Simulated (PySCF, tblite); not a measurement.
**C₇H₉FGe: geometry, infrared bands and NMR shifts**

What infrared bands and NMR shifts should C₇H₉FGe (`C#C[C@@H]1[C]([GeH2][F])=C[C@H]1C`) show?

Programs: tblite 0.8.0 and PySCF 2.14.0, with density-fitted response routines of our own. Each step states its level of theory. These are calculated values for one molecule in the gas phase, unless marked as measured. Atoms count from 0, in the outputs and in this text.

## 1. Starting geometry

18 atoms, charge 0, multiplicity 1; geometry from: force field or distance geometry start.

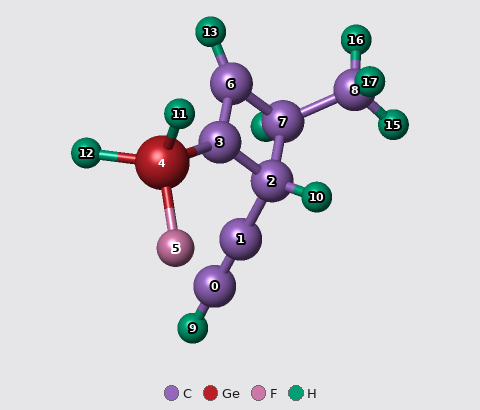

The starting geometry (carbon purple, germanium red, fluorine pink, hydrogen teal), atoms numbered; sticks join atoms by distance.

## 2. Optimising the geometry with GFN2-xTB

What the job is given:

```
{"job": {"kind": "relax", "xc": "GFN2-xTB", "basis": "xTB"}, "charge": 0, "multiplicity": 1}
C     -0.566400     2.765300    -1.094500
C     -0.531700     1.742000    -0.479700
C     -0.457900     0.476200     0.297000
C      0.891600    -0.132400     0.211800
Ge     2.641300     0.371500     0.828100
F      2.544900     1.935600     1.612900
C      0.375200    -1.249600    -0.448200
C     -0.992700    -0.653400    -0.413700
C     -1.973100    -1.513100     0.397300
H     -0.621200     3.671600    -1.636800
H     -0.817300     0.599300     1.342500
H      3.170900    -0.689500     1.820300
H      3.590300     0.468500    -0.387800
H      0.802700    -2.172800    -0.836300
H     -1.375600    -0.440300    -1.445200
H     -2.928500    -0.948700     0.554500
H     -2.201900    -2.443700    -0.152200
H     -1.559400    -1.780000     1.391500
```

The run is started by

```sh
> OMP_NUM_THREADS=1 python probes_run.py task.json out
```

One launch serves the whole session: the jobs run in the order shown.

Output:

```text
step      E/eV     max force
  0    -711.05582    4.436
  1    -711.41176    2.767
  2    -711.39888    5.137
  3    -711.50402    1.071
  4    -711.52983    0.496
  5    -711.56037    0.506
  6    -711.59419    0.348
  7    -711.60313    0.306
  8    -711.61587    0.168
  9    -711.62056    0.180
 10    -711.62529    0.144
 11    -711.62772    0.120
 12    -711.62971    0.124
 13    -711.63138    0.103
 14    -711.63321    0.128
 15    -711.63475    0.110
 16    -711.63572    0.074
 17    -711.63630    0.066
 18    -711.63685    0.062
 19    -711.63740    0.055
 20    -711.63786    0.056
 21    -711.63822    0.055
 22    -711.63855    0.047
 23    -711.63889    0.051
 24    -711.63923    0.052
 25    -711.63959    0.052
 26    -711.64002    0.058
 27    -711.64051    0.068
 28    -711.64099    0.056
 29    -711.64142    0.059
 30    -711.64185    0.048
 31    -711.64232    0.057
 32    -711.64277    0.055
 33    -711.64306    0.037
 34    -711.64321    0.026
 35    -711.64331    0.028
 36    -711.64342    0.027
 37    -711.64355    0.029
 38    -711.64372    0.035
 39    -711.64391    0.035
 40    -711.64412    0.036
 41    -711.64430    0.032
 42    -711.64444    0.026
 43    -711.64457    0.027
 44    -711.64469    0.032
 45    -711.64479    0.026
 46    -711.64486    0.022
 47    -711.64494    0.027
 48    -711.64503    0.033
 49    -711.64516    0.044
 50    -711.64530    0.039
 51    -711.64544    0.027
 52    -711.64555    0.028
 53    -711.64566    0.029
 54    -711.64577    0.034
 55    -711.64587    0.022
 56    -711.64595    0.020
 57    -711.64603    0.022
 58    -711.64615    0.039
 59    -711.64633    0.051
 60    -711.64657    0.049
 61    -711.64685    0.035
 62    -711.64713    0.034
 63    -711.64742    0.043
 64    -711.64776    0.048
 65    -711.64816    0.056
 66    -711.64860    0.056
 67    -711.64902    0.060
 68    -711.64943    0.059
 69    -711.64980    0.043
 70    -711.65010    0.040
 71    -711.65029    0.032
 72    -711.65042    0.053
 73    -711.65060    0.036
 74    -711.65086    0.029
 75    -711.65112    0.036
 76    -711.65140    0.040
 77    -711.65172    0.039
 78    -711.65220    0.037
 79    -711.65278    0.044
 80    -711.65252    0.127
 81    -711.65366    0.055
 82    -711.65416    0.059
 83    -711.65655    0.080
 84    -711.65721    0.067
 85    -711.65836    0.064
 86    -711.65942    0.074
 87    -711.66037    0.063
 88    -711.66139    0.086
 89    -711.66199    0.094
 90    -711.66272    0.084
 91    -711.66314    0.052
 92    -711.66358    0.053
 93    -711.66421    0.057
 94    -711.66467    0.047
 95    -711.66502    0.038
 96    -711.66527    0.030
 97    -711.66555    0.044
 98    -711.66601    0.073
 99    -711.66676    0.099
100    -711.66784    0.106
101    -711.66821    0.132
102    -711.66983    0.083
103    -711.67062    0.077
104    -711.67191    0.084
105    -711.67287    0.074
106    -711.67388    0.076
107    -711.67410    0.399
108    -711.67670    0.084
109    -711.67761    0.241
110    -711.67895    0.155
111    -711.68069    0.085
112    -711.68254    0.106
113    -711.68284    0.065
114    -711.68314    0.041
115    -711.68339    0.045
116    -711.68361    0.035
117    -711.68374    0.030
118    -711.68385    0.025
119    -711.68393    0.017
120    -711.68399    0.013
121    -711.68402    0.011
122    -711.68404    0.011
123    -711.68406    0.012
124    -711.68408    0.012
125    -711.68410    0.010
126    -711.68413    0.009
```

Along the way: (not every step is listed) (the energy doesn't fall at every step)

| step | energy from step 0 (eV) | largest force (eV/Å) |
| --- | --- | --- |
| 0 | 0.0000 | 4.4361 |
| 1 | -0.3559 | 2.7668 |
| 2 | -0.3431 | 5.1374 |
| 3 | -0.4482 | 1.0711 |
| 4 | -0.4740 | 0.4959 |
| 5 | -0.5045 | 0.5064 |
| 6 | -0.5384 | 0.3480 |
| 7 | -0.5473 | 0.3061 |
| 8 | -0.5600 | 0.1682 |
| 19 | -0.5816 | 0.0555 |
| 30 | -0.5860 | 0.0476 |
| 41 | -0.5885 | 0.0321 |
| 52 | -0.5897 | 0.0284 |
| 63 | -0.5916 | 0.0427 |
| 74 | -0.5950 | 0.0286 |
| 85 | -0.6025 | 0.0644 |
| 96 | -0.6094 | 0.0301 |
| 107 | -0.6183 | 0.3989 |
| 118 | -0.6280 | 0.0250 |
| 121 | -0.6282 | 0.0114 |
| 122 | -0.6282 | 0.0114 |
| 123 | -0.6282 | 0.0122 |
| 124 | -0.6283 | 0.0121 |
| 125 | -0.6283 | 0.0103 |
| 126 | -0.6283 | 0.0093 |

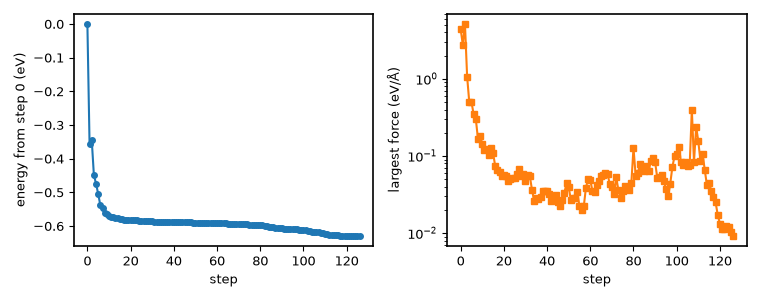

Energy and largest force along the relaxation.

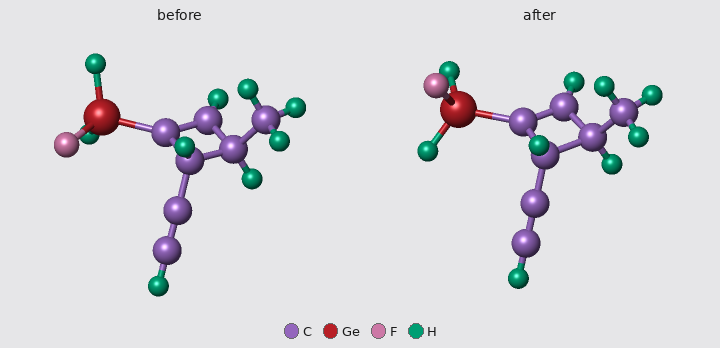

Before and after, at one scale.

Distances of close pairs at the start and the end, largest changes first:

| bond | before (Å) | after (Å) | change (Å) |
| --- | --- | --- | --- |
| C2–C7 | 1.438 | 1.564 | +0.126 |
| C3–C6 | 1.397 | 1.335 | -0.061 |
| C1–C2 | 1.487 | 1.439 | -0.048 |
| Ge4–H12 | 1.545 | 1.502 | -0.044 |
| Ge4–H11 | 1.546 | 1.504 | -0.042 |
| C2–C3 | 1.483 | 1.525 | +0.042 |
| C8–H15 | 1.121 | 1.088 | -0.033 |
| C7–H14 | 1.121 | 1.093 | -0.028 |

The end geometry stands in the next job.

## 3. Vibrational analysis with GFN2-xTB

What the job is given:

```
{"job": {"kind": "ir", "xc": "GFN2-xTB", "basis": "xTB"}, "charge": 0, "multiplicity": 1}
C     -0.468410     2.681891    -1.359927
C     -0.468461     1.727805    -0.635714
C     -0.421195     0.559612     0.203454
C      0.908723    -0.186607     0.201582
Ge     2.672513     0.390180     0.756947
F      2.526544     0.700289     2.479388
C      0.376070    -1.301884    -0.304040
C     -1.021185    -0.753890    -0.396253
C     -2.077820    -1.447852     0.445637
H     -0.491063     3.529576    -1.977150
H     -0.794696     0.794521     1.203148
H      3.749414    -0.658835     0.712997
H      3.117342     1.732865     0.252673
H      0.775752    -2.268164    -0.558545
H     -1.372697    -0.625346    -1.423208
H     -3.005865    -0.880229     0.433772
H     -2.275180    -2.442729     0.051778
H     -1.738545    -1.544887     1.475146
```

Output:

```text
mode    cm-1     km/mol
  1      27.3      3.68
  2      62.0      2.19
  3      76.9      1.28
  4     111.7      2.58
  5     150.7      0.81
  6     178.5      5.50
  7     217.6      0.66
  8     279.5      1.36
  9     311.1      2.90
 10     342.4     14.05
 11     382.6     22.13
 12     421.8     32.15
 13     471.4    149.47
 14     485.9     34.44
 15     567.5     35.80
 16     587.9      1.04
 17     650.3     24.36
 18     662.1     16.82
 19     666.1    157.05
 20     761.8    238.81
 21     783.9     62.39
 22     833.1      8.15
 23     894.2     10.62
 24     942.0      7.35
 25    1006.1      3.07
 26    1055.6      9.10
 27    1072.2      2.55
 28    1079.1      0.89
 29    1124.6      4.89
 30    1143.6      0.44
 31    1169.0      1.26
 32    1218.7      0.39
 33    1257.8      0.03
 34    1314.3      4.96
 35    1404.8      2.40
 36    1492.0      3.63
 37    1495.5      2.98
 38    1630.8     10.57
 39    1927.5    272.48
 40    1995.0    492.69
 41    2281.4     15.71
 42    2938.7      8.99
 43    2948.1     42.81
 44    3029.6     29.94
 45    3031.2     33.14
 46    3034.9     23.73
 47    3100.2     44.72
 48    3397.6      5.55
```

Which atoms move in the most intense modes:

| cm⁻¹ | km/mol | atoms |
| --- | --- | --- |
| 471 | 149.5 | F5 77 %, Ge4 22 % |
| 666 | 157.1 | H12 43 %, H11 34 %, H9 14 % |
| 762 | 238.8 | H11 41 %, H12 39 % |
| 784 | 62.4 | H13 36 %, C6 17 % |
| 1928 | 272.5 | H11 64 %, H12 35 % |
| 1995 | 492.7 | H12 64 %, H11 34 % |
| 2948 | 42.8 | H14 73 %, H10 19 % |
| 3100 | 44.7 | H13 92 % |

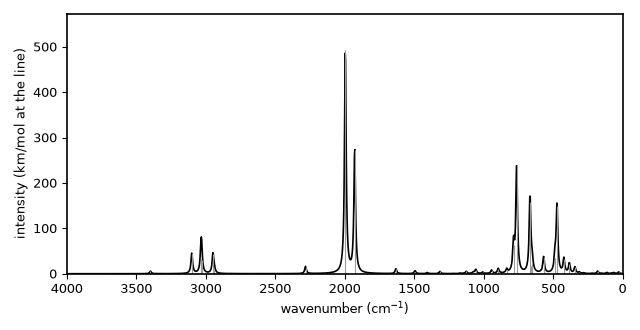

The infrared spectrum from these modes, unscaled. Lines are broadened to a width of 14 cm⁻¹ (Lorentzian).

## 4. NMR shieldings: PBE0/pcSseg-1

The job, as its differences from that of step 3:

```diff
@@ -1,2 +1,2 @@
-{"job": {"kind": "ir", "xc": "GFN2-xTB", "basis": "xTB"}, "charge": 0, "multiplicity": 1}
+{"job": {"kind": "nmr", "xc": "PBE0", "basis": "pcSseg-1"}, "charge": 0, "multiplicity": 1}
 C     -0.468410     2.681891    -1.359927
```

Method: GIAO PBE0/pcSseg-1 NMR shielding, non-relativistic, gas phase.

Output:

```text
coarse grid: 71224 points
cycle   1  E = -2447.8227421041  dE =  5.690e-01  |g| = 1.112e+00  |ddm| = 4.210e+00
cycle   2  E = -2447.6674092227  dE =  1.553e-01  |g| = 1.490e+00  |ddm| = 1.658e+00
cycle   3  E = -2447.9563045910  dE = -2.889e-01  |g| = 2.445e-01  |ddm| = 1.066e+00
cycle   4  E = -2447.9650787395  dE = -8.774e-03  |g| = 6.542e-02  |ddm| = 1.920e-01
cycle   5  E = -2447.9655991860  dE = -5.204e-04  |g| = 1.933e-02  |ddm| = 5.420e-02
cycle   6  E = -2447.9656739142  dE = -7.473e-05  |g| = 7.772e-03  |ddm| = 2.092e-02
cycle   7  E = -2447.9656870283  dE = -1.311e-05  |g| = 2.740e-03  |ddm| = 7.715e-03
cycle   8  E = -2447.9656887563  dE = -1.728e-06  |g| = 7.141e-04  |ddm| = 2.603e-03
final grid: 151448 points
cycle   9  E = -2447.9656682716  dE =  2.459e-07  |g| = 1.307e-03  |ddm| = 3.748e-03
cycle  10  E = -2447.9656670592  dE =  1.212e-06  |g| = 2.571e-03  |ddm| = 2.839e-03
cycle  11  E = -2447.9656686720  dE = -1.613e-06  |g| = 2.125e-04  |ddm| = 1.884e-03
cycle  12  E = -2447.9656686819  dE = -9.984e-09  |g| = 3.513e-05  |ddm| = 1.855e-04
cycle  13  E = -2447.9656686822  dE = -2.601e-10  |g| = 6.339e-06  |ddm| = 3.022e-05
converged SCF energy = -2447.9656686822

GIAO shielding tensors (ppm)
atom      isotropic    diamagn.    paramagn.     s11        s22        s33       span
  0 C      107.497     258.348    -150.852     38.772     44.705    239.013    200.240
  1 C       99.296     260.808    -161.512     -2.283      1.519    298.650    300.933
  2 C      144.673     246.257    -101.584    126.842    149.896    157.281     30.439
  3 C       33.110     262.378    -229.268    -81.029     35.415    144.944    225.974
  4 Ge    1355.591    2751.789   -1396.198   1260.693   1287.974   1518.104    257.411
  5 F      423.374     474.653     -51.279    390.424    413.408    466.290     75.866
  6 C       18.242     254.379    -236.137    -98.303      8.281    144.747    243.050
  7 C      134.020     250.085    -116.065    119.001    137.242    145.816     26.815
  8 C      166.271     245.839     -79.569    151.574    162.305    184.932     33.358
  9 H       29.876      34.645      -4.768     24.736     25.216     39.676     14.940
 10 H       28.466      29.852      -1.385     25.857     28.148     31.394      5.537
 11 H       26.257      26.814      -0.557     19.815     21.706     37.250     17.434
 12 H       26.067      27.012      -0.945     20.244     21.493     36.465     16.221
 13 H       24.495      33.543      -9.048     22.907     24.357     26.222      3.315
 14 H       28.662      31.281      -2.619     24.946     29.385     31.656      6.710
 15 H       30.106      28.504       1.602     25.933     28.081     36.304     10.371
 16 H       30.299      28.265       2.033     26.090     27.635     37.171     11.081
 17 H       30.720      29.469       1.251     26.860     29.835     35.466      8.606
```

Wall time 1.8 min (1 thread of Arm Neoverse N1, shared host); peak memory 1.1 GiB.

The references, computed at this level on geometries of the same kind, shield at (ppm): 1H TMS 31.72, 13C TMS 186.9, 19F CFCl3 170.9, 73Ge GeMe4 1331. Their shielding less the atom's gives the shift. The references are single molecules in the gas phase, so shifts against H2O, NH3, PH3, H3PO4 or CFCl3 are not on the usual liquid scales and can be off by tens of ppm. Atoms listed in one row are averaged.

| atoms | environment | σ (ppm) | δ (ppm) |
| --- | --- | --- | --- |
| C6 | alkene CH | 18.2 | 168.7 |
| C3 | fully substituted alkene carbon | 33.1 | 153.8 |
| C1 | alkyne carbon | 99.3 | 87.6 |
| C0 | terminal alkyne carbon | 107.5 | 79.4 |
| C7 | allylic sp3 CH | 134.0 | 52.9 |
| C2 | allylic sp3 CH | 144.7 | 42.3 |
| C8 | methyl carbon | 166.3 | 20.7 |
| H13 | hydrogen on an alkene CH | 24.50 | 7.22 |
| H12 | hydrogen on a germanium bonded to C, F | 26.07 | 5.65 |
| H11 | hydrogen on a germanium bonded to C, F | 26.26 | 5.46 |
| H10 | hydrogen on an allylic sp3 CH | 28.47 | 3.25 |
| H14 | hydrogen on an allylic sp3 CH | 28.66 | 3.05 |
| H9 | hydrogen on a terminal alkyne carbon | 29.88 | 1.84 |
| H15, H16, H17 | hydrogen on a methyl carbon | 30.38 | 1.34 |
| Ge4 | germanium bonded to C, F, 2 H | 1356 | -25 |
| F5 | fluorine bonded to Ge | 423.4 | -252.4 |

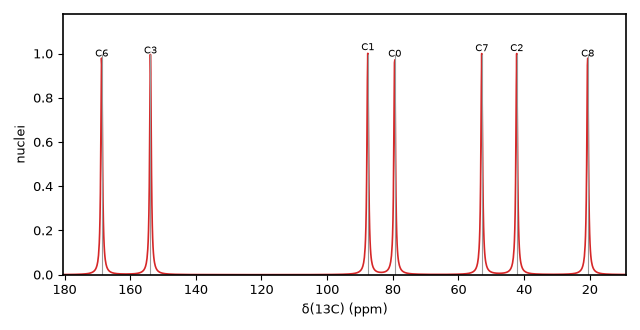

13C lines at the computed shifts, without couplings. Lines are broadened to a width of 0.59 ppm (Lorentzian).

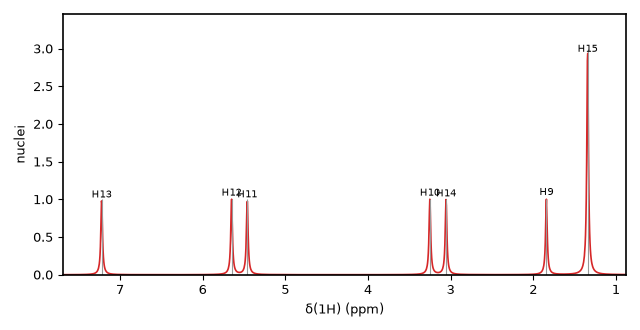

1H lines at the computed shifts, without couplings. Lines are broadened to a width of 0.02 ppm (Lorentzian).

The run also stored atomic charges by several schemes (e):

| atoms | Mulliken | IAO | Hirshfeld | ESP fit |
| --- | --- | --- | --- | --- |
| C0 | -0.39 | -0.25 | -0.12 | -0.36 |
| C1 | 0.35 | -0.03 | -0.04 | -0.22 |
| C2 | -0.22 | -0.12 | -0.02 | 0.33 |
| C3 | -0.37 | -0.26 | -0.09 | -0.24 |
| Ge4 | 0.89 | 0.94 | 0.44 | 0.57 |
| F5 | -0.51 | -0.55 | -0.27 | -0.36 |
| C6 | -0.04 | -0.12 | -0.03 | -0.24 |
| C7 | -0.23 | -0.09 | -0.01 | 0.14 |
| C8 | -0.19 | -0.42 | -0.12 | -0.47 |

IAO charges:

C0 -0.25; C1 -0.03; C2 -0.12; C3 -0.26; Ge4 0.94; F5 -0.55; C6 -0.12; C7 -0.09; C8 -0.42; H9 0.20; H10 0.17; H11 -0.10; H12 -0.10; H13 0.15; H14 0.15; H15 0.15; H16 0.15; H17 0.14

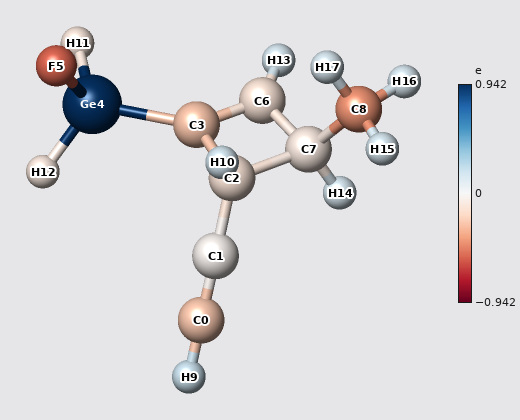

IAO charges, as colours on the atoms.

Mayer bond orders: C0–C1 2.51, C1–C2 0.97, C2–C3 0.99, C3–Ge4 0.81, Ge4–F5 0.79, C3–C6 1.78, C6–C7 1.01, C7–C8 1.02, C7–C2 0.94.

Ring of atoms C2, C3, C6, C7: NICS(0) 1.8, NICS(1) -2.3, NICS(1)zz 2.1 ppm (means of both faces).

Orbitals, density, ELF and potential are computed afterwards from the orbital file.

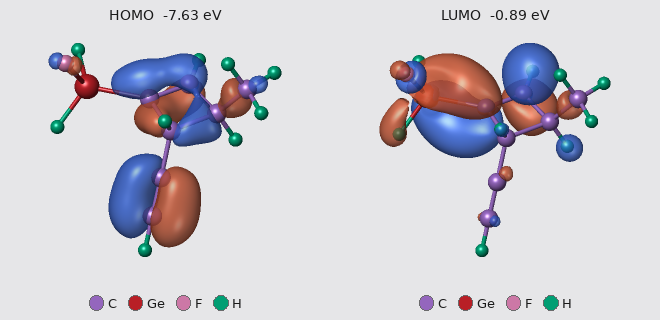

Frontier orbitals at PBE0/pcSseg-1; each surface holds 70 % of the orbital's density, blue and red mark the sign.

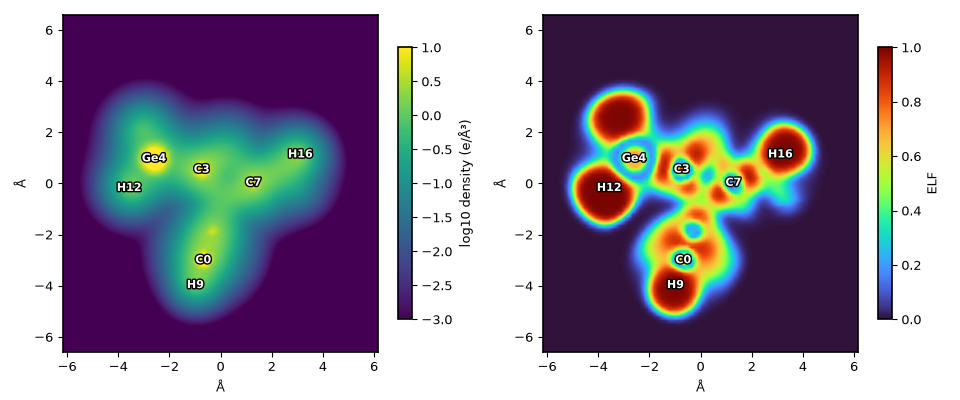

Density (left) and ELF (right) in a plane through or near 7 of the atoms.

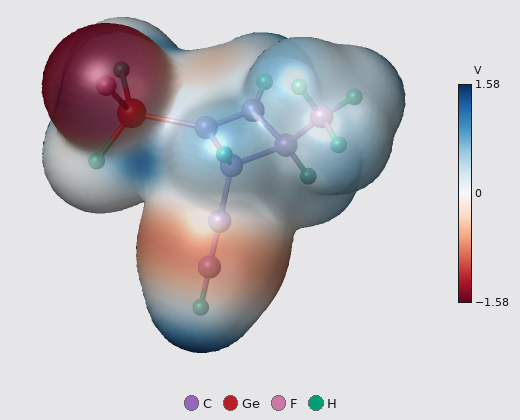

Electrostatic potential on the surface of density 0.002 e/bohr³; red is low, blue high. It runs from -1.58 V near F5 to 1.44 V near Ge4.

## 5. Results

| quantity | value |
| --- | --- |
| strongest single infrared mode (GFN2-xTB) | 1995 cm⁻¹, 493 km/mol |
| zero-point energy (GFN2-xTB) | 80.1 kcal/mol |
| 13C shifts against TMS (PBE0/pcSseg-1) | 168.7, 153.8, 87.6, 79.4, 52.9, 42.3, 20.7 ppm |
| 1H shifts against TMS (PBE0/pcSseg-1, means over atoms taken as alike) | 7.22, 5.65, 5.46, 3.25, 3.05, 1.84, 1.34 ppm |
| 73Ge shifts against GeMe4 (PBE0/pcSseg-1) | -25 ppm |
| 19F shifts against CFCl3 (PBE0/pcSseg-1) | -252.4 ppm |
| surface potential, least and greatest | -1.58 V and 1.44 V |

What this shows: Relaxing lowered the energy by 0.628 eV in 126 steps; the close pair that moved most is C2–C7, from 1.438 to 1.564 Å. All 48 modes are real, so the xTB geometry is a minimum. The strongest single mode, at 1995 cm⁻¹, moves mainly H12 and H11. GFN2-xTB is a fitted tight-binding method: band positions and strengths are rough. Its intensities can rank the bands wrongly. H13 (hydrogen on an alkene CH) lies farthest downfield among hydrogen, at 7.22 ppm; attached to an sp2 carbon and in the plane of the double bond. At PBE0/pcSseg-1: The largest span, 301 ppm, is at C1, where the paramagnetic term is -162 ppm. At PBE0/pcSseg-1, counted by nearest atom on the grid, the HOMO lies on C0 28 %; C1 21 %, the LUMO on C3, C6 about 26 % each; Ge4 13 %. Spin-orbit coupling is left out, which matters for shieldings and couplings at and beside the heavy atoms.
